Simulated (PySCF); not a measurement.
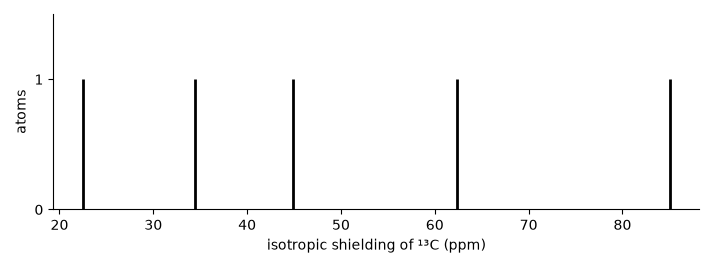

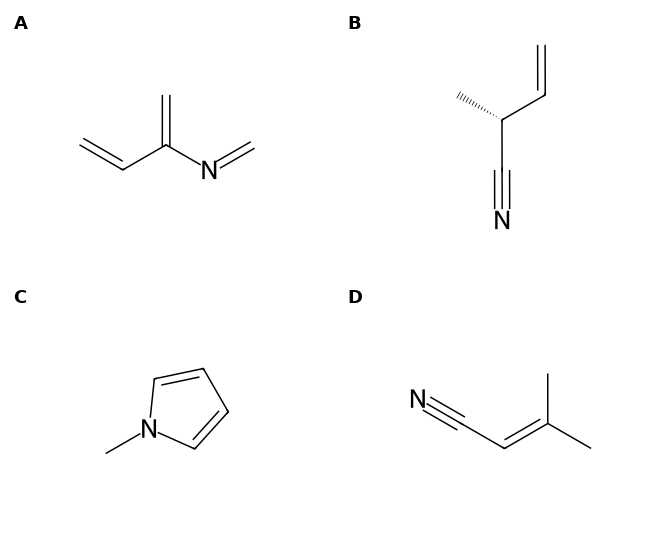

The sticks are computed shieldings of one of the molecules, for one fixed geometry (GFN2-xTB) with near-equal lines merged to their mean. Low shielding means a high chemical shift. Method: GIAO PBE0/pcSseg-1 NMR shielding, non-relativistic, gas phase (PySCF 2.14.0).

### Which molecule gives this pattern?

A, `C=CC(=C)N=C`. Its 5 C atoms give lines at 22.5, 34.4, 44.9, 62.3, 85.1 ppm.

Timing: 4 timed runs behind this (PBE0/pcSseg-1 NMR shielding; inputs of 13 atoms) took 9.7 to 18 s of wall time each, on one thread (processor not recorded).
